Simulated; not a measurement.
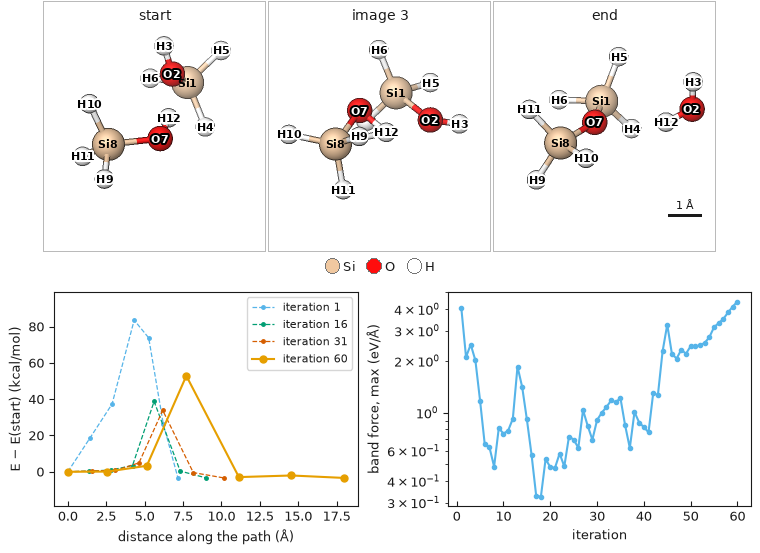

NEB run on Si$_{2}$H$_{8}$O$_{2}$. Images are numbered from 0 (start) to 6 (end). The plot follows the band through its iterations. The picture is a ball-and-stick view, seen from a free direction.

These are results of RHF/def2-SVP, not measurements. Set-up: 5 movable images; climbing image; force threshold 0.03 eV/Å; iteration limit 60; starting path through a guess of the saddle point.

Judge this run.

The result isn't final. The band hadn't converged when the run stopped after 60 iterations. The largest component of the band force went from 4 to 4.4 eV/Å. The barrier read from it is provisional: over the last two iterations the highest image moved from 46.5 kcal/mol to 52.9 kcal/mol. The first iteration put the highest image at 83.6 kcal/mol. Forward barrier 52.9 kcal/mol, backward barrier 56.3 kcal/mol, with image 3 at the top; the reaction energy is −3.4 kcal/mol.

Limits of the set-up: Hartree-Fock leaves out electron correlation.

The run took 5.2 min on 2 threads of Arm Neoverse V1, with other jobs on the host, peak memory 0.2 GiB.
